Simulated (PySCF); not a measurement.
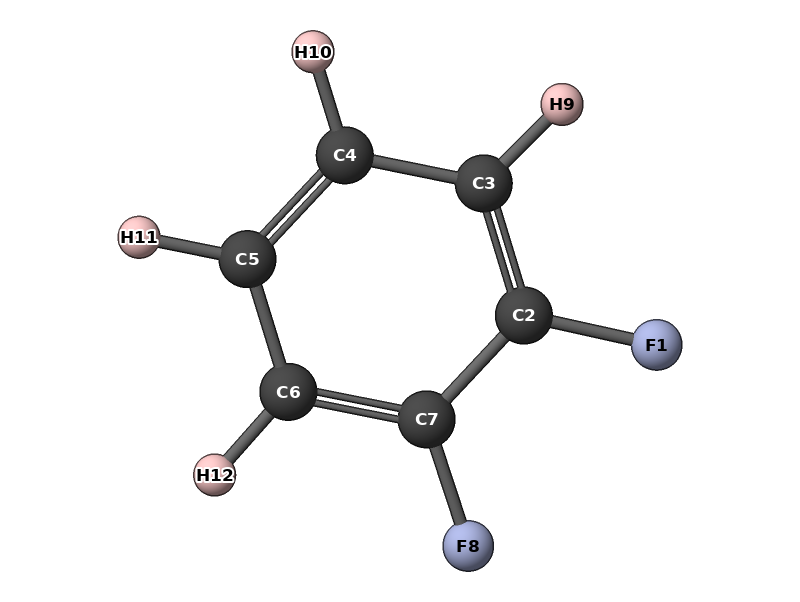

The questions are on isotropic NMR shieldings of the C atoms. Computed geometry: PBE0-D3(BJ)/def2-TZVP optimisation. No frequency run is at hand to confirm it as a minimum. Method: GIAO WP04/pcSseg-2 NMR shielding, non-relativistic, IEF-PCM chloroform (PySCF 2.14.0).

Give the isotropic NMR shieldings of the C atoms atom by atom.

| atom | σ (ppm) |
| --- | --- |
| C2 | 9.8 |
| C3 | 47.4 |
| C4 | 39.6 |
| C5 | 39.6 |
| C6 | 47.4 |
| C7 | 9.7 |

The WP04/pcSseg-2 NMR shielding run behind this (12 atoms in its input) took 65 s of wall time on 2 threads of Intel Xeon Platinum 8375C, with a peak memory of 2.5 GiB. The host was shared with other jobs.
